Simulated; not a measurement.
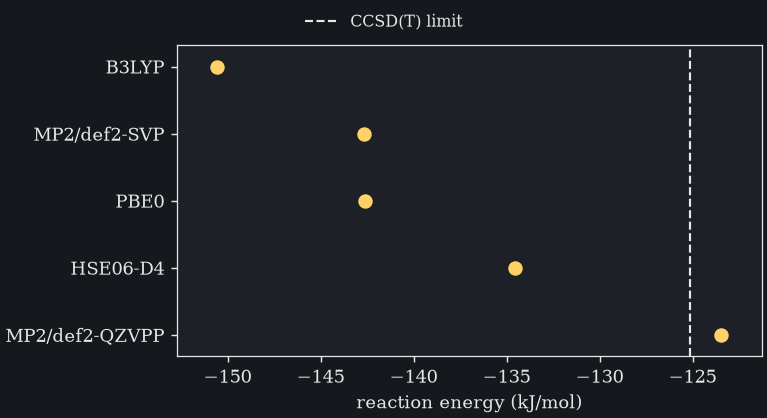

Electronic reaction energy of C₂H₁₀N₃Sc (C[N](C)[Sc]([NH2])[NH2]) + HF (F) → ScN₂H₄F ([NH2][Sc]([NH2])[F]) + C₂H₇N (CNC) (SMILES in brackets) at several levels (functionals in def2-TZVPP unless a basis is named), isolated molecules at PBE0-D4 triple-zeta geometries, minima by their frequencies, no zero-point or thermal terms. The line is frozen-core CCSD(T) at the basis limit (MP2 extrapolated from triple and quadruple zeta, plus CCSD(T) less MP2 in a smaller set). No dispersion term is added to B3LYP and PBE0. The distance of MP2/def2-SVP and MP2/def2-QZVPP to the limit includes basis error. The limit lies 4.4 kJ/mol from CCSD(T)/def2-TZVPP, so the line itself is uncertain by a part of that.

> What do zero-point energy and temperature add?

Zero-point change 11.7 kJ/mol; at 298.15 K and 1 bar the CCSD(T) limit plus thermal terms gives an enthalpy of reaction of −118.6 and a free energy of −121.7 kJ/mol (harmonic PBE0-D4 modes, ideal gas).

> What range do the values span, the line included?

From −150.5 kJ/mol (B3LYP) to −123.5 kJ/mol (MP2/def2-QZVPP).

Known limits of this run: no scalar relativity up to krypton; outer-core shells are correlated without core-valence functions, which makes the correlated values less sure; one conformer of each flexible molecule.
